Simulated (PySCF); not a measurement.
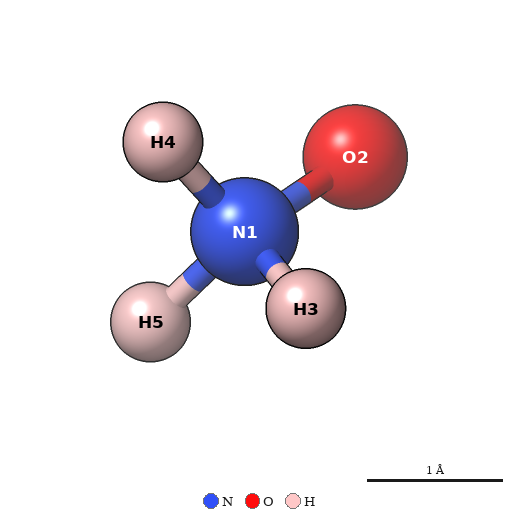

Orthographic view. Atoms fade into the background with distance from the viewer. Computed geometry: PBE0-D3(BJ)/def2-SVP optimisation. No frequency run is at hand to confirm it as a minimum.

Write a Z-matrix (Å, degrees) in the order of the atom numbers, with these reference atoms: 2 to 1; 3 to 1, 2; 4 to 1, 3, 2; 5 to 1, 3, 4.

```
N  
O    1   1.308
H    1   1.050   2   115.5
H    1   1.050   3   102.8   2  -126.8
H    1   1.050   3   102.8   4  -106.5
```

Timing: the PBE0-D3(BJ)/def2-SVP geometry optimisation behind this (5 atoms in its input) took 3 s (wall time) on one thread (processor not recorded).
